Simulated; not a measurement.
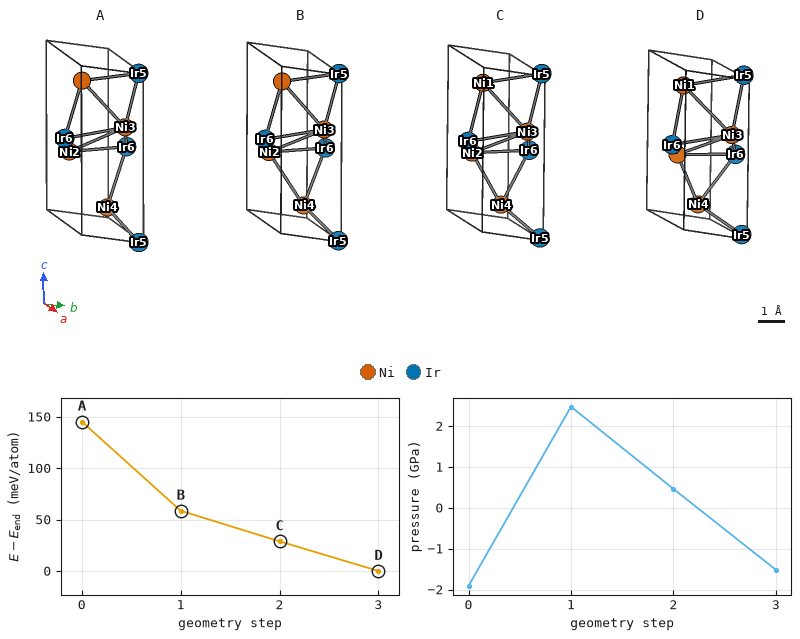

Frames of a relaxation of crystalline Ni2Ir (built on the fluorite_225 type) (coarse preliminary run), marked on the history of the run. Style: ball-and-stick. Shown: the cell of the calculation, reduced to other axes, slightly off an axis. Lengths and directions refer to the drawn axes.

These are results of DFT PBE, scalar-relativistic, plane waves, PAW, not measurements. (plane-wave cutoff 420 eV; k-point mesh 8 × 8 × 8; occupations gaussian; smearing width 0.1 eV; no spin polarisation; cell and atoms relaxed; force threshold 0.015 eV/Å; at most 120 steps)

Describe the path.

The run was cut off at its time limit before the relaxation converged, so the last structure is only a point on the way. Ni4 moves most relative to the cell: 0.47 Å along [−1 −1 0]. Largest moves by element: Ni 0.47 Å, Ir 0.26 Å. Cell: a 4.007 → 3.921 Å (−2.2 %), b 4.015 → 3.999 Å (−0.4 %), c 6.943 → 6.630 Å (−4.5 %), α 106.7° → 108.7°, β 90.2° → 85.0°, γ 118.7° → 116.4°. Volume −4.8 %. Some distances before and after: Ni2–Ni3 3.020 → 2.556 Å, Ni2–Ni4 2.894 → 2.446 Å, Ni4–Ir5 2.684 → 2.370 Å, Ni1–Ni4 2.743 → 2.954 Å. The space group stays P1 (No. 1). Over 3 geometry steps the energy falls by 145 meV per atom. Largest force component: 3 eV/Å at the start, 0.48 eV/Å at the end. Pressure: −1.91 GPa at the start and −1.52 GPa at the end. The run took 15 min on 1 thread of Arm Neoverse V2, on a shared host, peak memory 1.2 GiB. From step 0 to 1: Ni4 moves most (0.11 Å), volume −4.5 %, energy −86.7 meV per atom. From step 1 to 2: Ni4 moves most (0.16 Å), volume +0.2 %, energy −29.8 meV per atom. From step 2 to 3: Ni4 moves most (0.20 Å), volume −0.5 %, energy −28.8 meV per atom.
